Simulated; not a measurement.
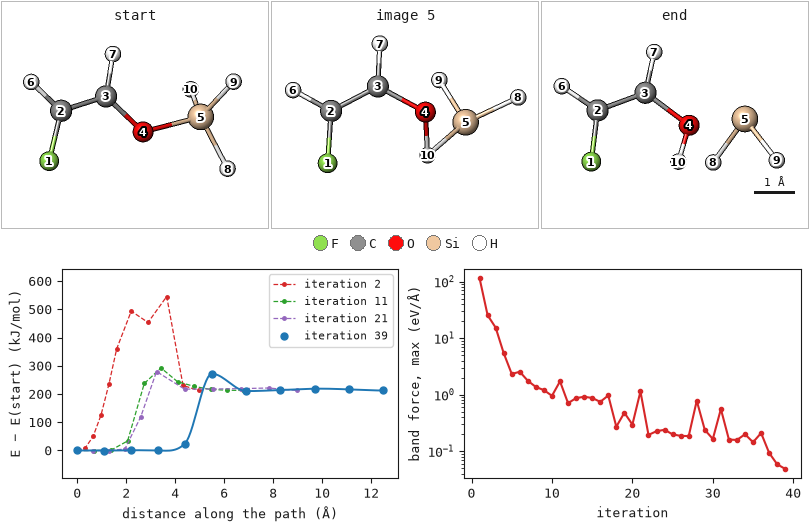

NEB run on C₂H₅FOSi. Images are numbered from 0 (start) to 10 (end). The plot follows the band through its iterations. Style: ball-and-stick. Shown at a tilt.

The calculation used RKS PBE-D4/def2-SVP. Run with 9 movable images; climbing image; force threshold 0.05 eV/Å; iteration limit 60; starting path through a guess of the saddle point.

**Did the band converge, and can the barrier be trusted?**

The run is converged, with reservations. The band converged in 39 iterations. The largest component of the band force went from 110 to 0.049 eV/Å. The climbing image converged on the top of the path. Its vibrational analysis gives one imaginary mode (1238i cm⁻¹), as a transition state must have. The first iteration put the highest image at 1840.8 kJ/mol. Forward barrier 271.9 kJ/mol, backward barrier 59.3 kJ/mol, with image 5 at the top; the reaction energy is +212.6 kJ/mol.

Cost: 7.7 min on 2 threads of Arm Neoverse V2 (shared host), peak memory 0.13 GiB.
